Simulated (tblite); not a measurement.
# Frequency calculation of C6H11BGeS

C6H11BGeS, computed with GFN2-xTB harmonic vibrations, gas phase (tblite 0.8.0).

It belongs to a series of runs on one base structure; here: H on C replaced by SCH3.

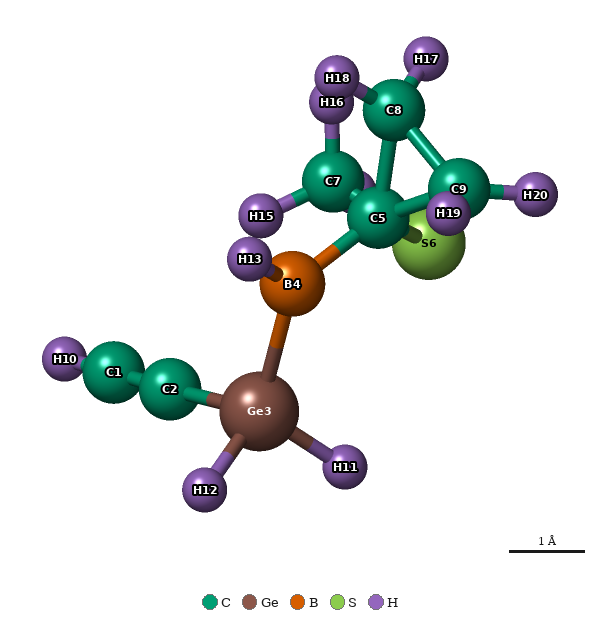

*The input geometry (ball-and-stick view, seen at a tilt; atoms are numbered from 1 in the order of the input). Sticks mark near contacts.*

Input:
```
{"job": {"kind": "ir", "xc": "GFN2-xTB", "basis": "xTB"}, "charge": 0, "multiplicity": 1}
C     -2.863137     2.502762     0.019369
C     -2.521172     1.460655    -0.474970
Ge    -1.948037    -0.203339    -1.210191
B     -0.710961    -1.198791     0.032338
C      0.789681    -0.898461     0.009045
S      1.341291     0.594785    -0.878248
C      0.951958     1.828571     0.392395
C      1.748275    -1.352286     1.099405
C      1.734844    -2.089115    -0.179825
H     -3.171170     3.419150     0.438253
H     -1.401394     0.175294    -2.554491
H     -3.256855    -0.885233    -1.520069
H     -1.097696    -2.032765     0.758579
H      1.227553     2.793520    -0.019813
H     -0.113145     1.809240     0.610388
H      1.533480     1.623682     1.287436
H      2.590421    -0.708058     1.304974
H      1.320134    -1.816826     1.975754
H      1.293859    -3.074138    -0.218386
H      2.546923    -1.937967    -0.874982
```

The first line tells a small driver script what to run in tblite; the rest is the geometry in Å.

Hardware: 1 CPU thread, shared host.

Command:
```bash
OMP_NUM_THREADS=1 python <driver script> task.json out
```

The program's output:
```
mode    cm-1     km/mol
  1      13.8      0.42
  2      48.8      0.18
  3      88.9      0.17
  4      97.3      0.43
  5     113.2      7.62
  6     135.5      0.53
  7     168.5      0.64
  8     208.9      1.16
  9     224.4      3.05
 10     248.1      2.42
 11     260.8     11.47
 12     303.9     10.65
 13     365.2      7.63
 14     404.6     38.77
 15     502.4     36.30
 16     553.1     12.03
 17     608.3     58.82
 18     623.6      8.20
 19     651.9      7.52
 20     665.6      5.17
 21     693.9     37.86
 22     708.1    201.57
 23     732.3      9.78
 24     799.2      0.97
 25     863.0     28.10
 26     870.1    206.19
 27     891.9      7.43
 28     932.8      2.04
 29     948.5     12.19
 30     954.0      1.18
 31     962.9     15.89
 32    1050.5     61.43
 33    1058.4     14.32
 34    1065.2      0.33
 35    1147.9      0.02
 36    1178.5     32.81
 37    1321.8      2.13
 38    1326.3     33.22
 39    1422.1      1.40
 40    1444.9      3.98
 41    1449.4      5.37
 42    1467.2      1.90
 43    1951.9    469.43
 44    2020.7    446.97
 45    2182.8      5.50
 46    2626.8    130.84
 47    3011.5      3.87
 48    3019.5      8.88
 49    3062.4      3.54
 50    3078.4     13.87
 51    3082.2     10.22
 52    3087.9      5.36
 53    3103.4     31.95
 54    3337.2      0.83
```

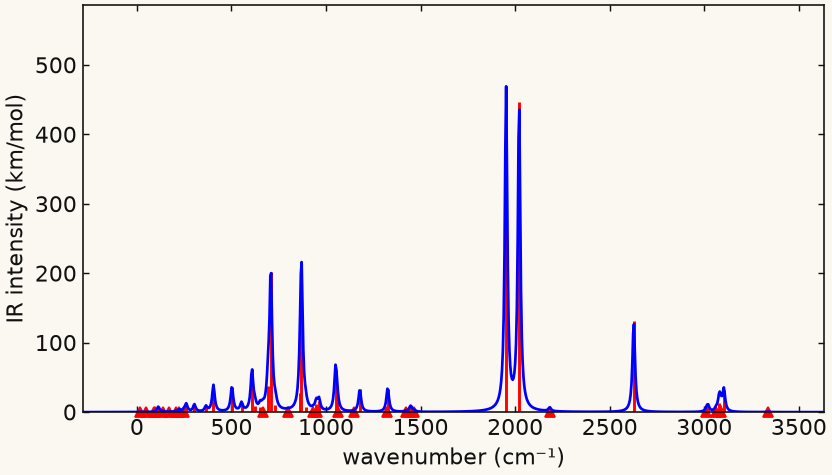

*Harmonic infrared spectrum, unscaled: sticks (degenerate modes added up, dark ones marked on the axis) with a Lorentzian envelope of 16 cm⁻¹ full width, scaled to the tallest stick.*

54 modes from 14 to 3337 cm⁻¹, none imaginary. The strongest line is at 1952 cm⁻¹ (469 km/mol).

Results in brief:

| quantity | value |
| --- | --- |
| outcome | converged |
| total energy | −672.8576 eV |
| zero-point energy | 90.2640 kcal/mol |
| wall time | 4.4 s |
| peak memory | 0.18 GiB |

Hardware: one thread of Intel Xeon at 2.5 GHz. The machine was shared with other jobs.
